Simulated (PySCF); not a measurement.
C₇H₁₃NOSi

```xyz
23

C    -3.1265   -1.6158    0.7934
N    -1.8094   -1.0716    0.6998
C    -1.6315    0.0943    0.2603
C    -0.2975    0.6933    0.1441
Si   -0.0763    2.1548   -1.0545
C     0.5492    0.6990    1.3774
C     0.8685   -0.2812    0.2810
C     2.0146    0.0088   -0.5796
C     2.9998   -1.1070   -0.7896
O     2.1460    1.0998   -1.1033
H    -3.3103   -1.8943    1.8324
H    -3.9111   -0.9235    0.4564
H    -3.1648   -2.5268    0.1936
H    -2.4650    0.7333   -0.0689
H     0.1455    1.7126   -2.4257
H    -1.4334    2.7483   -1.0592
H     0.7913    3.1822   -0.4979
H     1.2321    1.5236    1.5215
H     0.1382    0.2842    2.2869
H     0.6385   -1.3190    0.4791
H     3.8192   -0.7771   -1.4227
H     2.4930   -1.9487   -1.2578
H     3.3853   -1.4422    0.1712
```

Geometry: GFN2-xTB.

These are results of PBE0/pcSseg-1, SCF density, gas phase, non-relativistic (PySCF), not measurements.

Question: Predict the electron density and electron localisation function between the atoms.

Answer: C–N (1.26 Å): ρ is about 2.8 e/Å³ halfway; the ELF peaks at about 0.90 between the atoms (a short, multiple covalent bond).
C–C (1.47 Å): ρ at the midpoint is about 1.8 e/Å³; the ELF peaks at about 0.95 between the atoms: a covalent bond.
C–H (1.10 Å): ρ at the midpoint is about 2 e/Å³; the ELF climbs to about 1 towards the hydrogen, as it does in any bond to H; a covalent bond by its length.
C–N (1.43 Å): ρ is about 2 e/Å³ halfway; the ELF peaks at about 0.95 between the atoms (localised, covalent bonding).

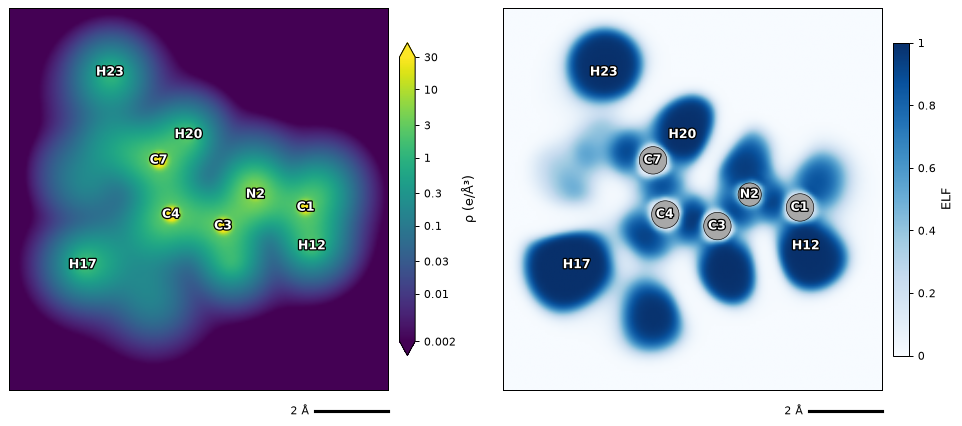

Computed electron density and electron localisation function on the plane of atoms C4, C7 and H20, in this order. Grey discs cover the atomic cores in the ELF map. 

Cost: the PBE0/pcSseg-1 NMR shielding run behind this (23 atoms in its input) took 3.2 min of wall time on one thread of Intel Xeon at 2.5 GHz, with a peak memory of 1.1 GiB. The host was shared with other jobs.
